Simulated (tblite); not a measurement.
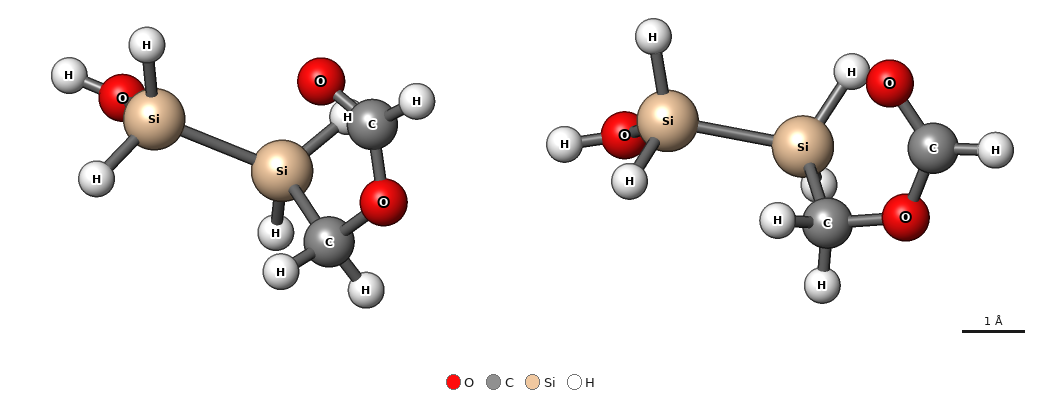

Two geometries of C2H8O3Si2, drawn at one scale. One is the start of a relaxation, the other its converged end. Style: ball-and-stick. Shown at a tilt.

Computed with tblite 0.8.0, GFN2-xTB geometry optimisation, gas phase. 

### Which of the two is the end point?

The left one is the relaxed one. The atom that moves furthest after the best rigid fit is an H atom (1.26 Å). Largest moves by element: H 1.26 Å, O 1.12 Å, C 0.78 Å, Si 0.42 Å. Near-neighbour distances that change, for instance: O–Si 3.162 → 2.528 Å, C–Si 1.848 → 1.934 Å, O–Si 1.711 → 1.631 Å, C–O 1.376 → 1.296 Å. Bond angles that change, for instance: Si–Si–O 111.7° → 99.5°, Si–Si–H 109.0° → 119.7°, Si–O–H 111.9° → 122.3°. Among other motions, groups turn about C–Si by about 55°, C–O by about 35°, Si–Si by about 35°. Over 133 geometry steps the energy falls by 23.4 kcal/mol.

Cost: the GFN2-xTB geometry optimisation behind this (15 atoms in its input) took 0.95 s of wall time on one thread of Arm Neoverse V1, with a peak memory of 0.18 GiB. The host was shared with other jobs.
